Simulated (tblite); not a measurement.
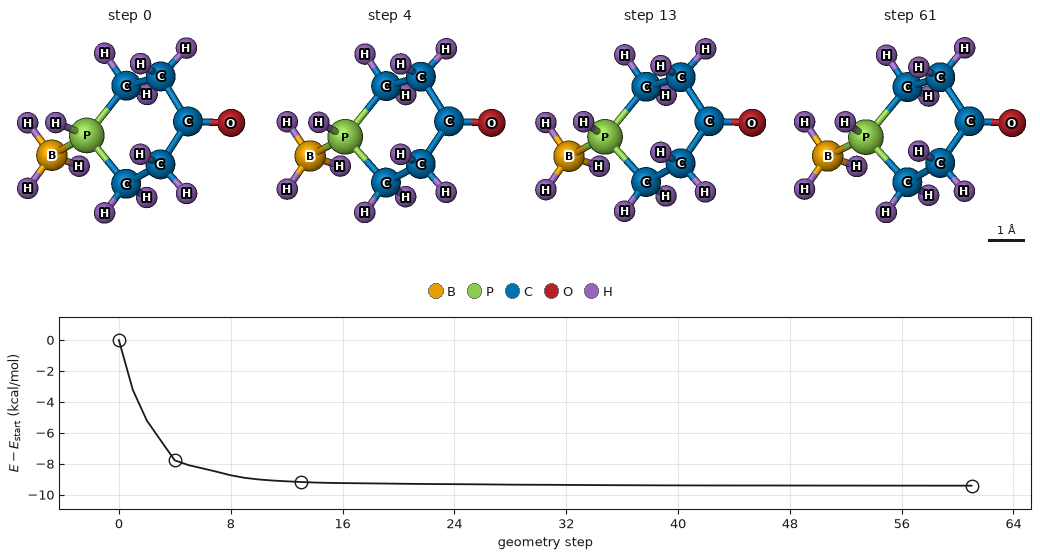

Frames of a relaxation of C5H12BOP, marked on the history of the run. Style: ball-and-stick. Shown from a free direction.

Theory: GFN2-xTB geometry optimisation, gas phase in tblite 0.8.0. 

> What happens along the run?

Over 61 geometry steps the energy falls by 9.41 kcal/mol. The atom that moves furthest after the best rigid fit is an H atom (0.27 Å). Largest moves by element: H 0.27 Å, B 0.14 Å, P 0.13 Å, C 0.05 Å, O 0.04 Å. Among the contacts that change: C–H 1.126 → 1.092 Å, C–P 1.823 → 1.837 Å, C–O 1.215 → 1.203 Å, B–H 1.181 → 1.189 Å. Bond angles that change, for instance: C–P–H 109.9° → 99.0°, B–P–H 110.9° → 121.6°, B–P–C 109.8° → 116.5°. From step 0 to 4: the P atom moves most (0.11 Å), energy −7.77 kcal/mol. From step 4 to 13: an H atom moves most (0.14 Å), energy −1.40 kcal/mol. From step 13 to 61: H atoms move most (0.08 Å), energy −0.24 kcal/mol.

Cost: the GFN2-xTB geometry optimisation behind this (20 atoms in its input) needed 0.4 s of wall time on one thread of Arm Neoverse V2, with a peak memory of 0.18 GiB. The host was shared, so the time is rough.
